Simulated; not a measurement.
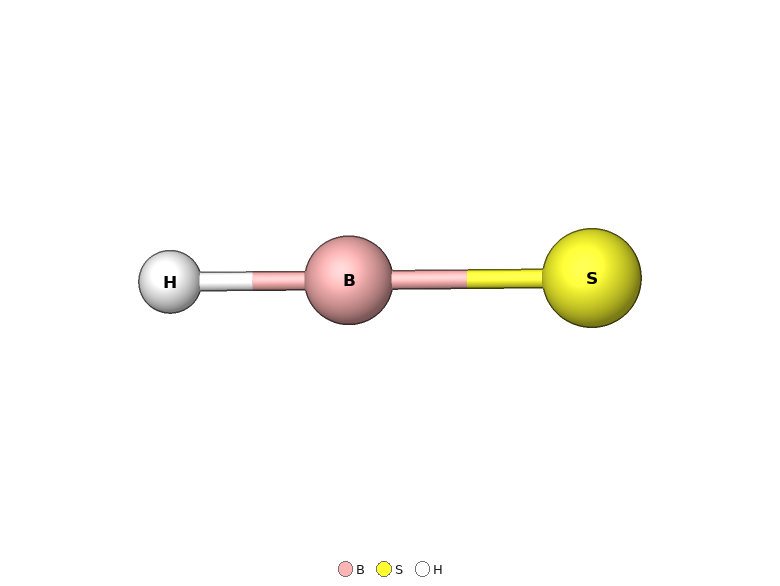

Harmonic vibrations computed with RKS PBE0-D4/def2-TZVP at a stationary point of the same level.

Q: Is this a minimum or a saddle point?

A: A minimum: no imaginary frequency, and the lowest mode lies at 731 cm⁻¹.

Q: How many vibrational modes are there, and where do they lie?

A: 4 modes: 731, 731, 1212, 2835 cm⁻¹.

The PBE0-D4/def2-TZVP vibrational analysis behind this (3 atoms in its input) needed 4.6 s of wall time on 2 threads of Arm Neoverse V1. The host was shared with other jobs. The program was a development build.
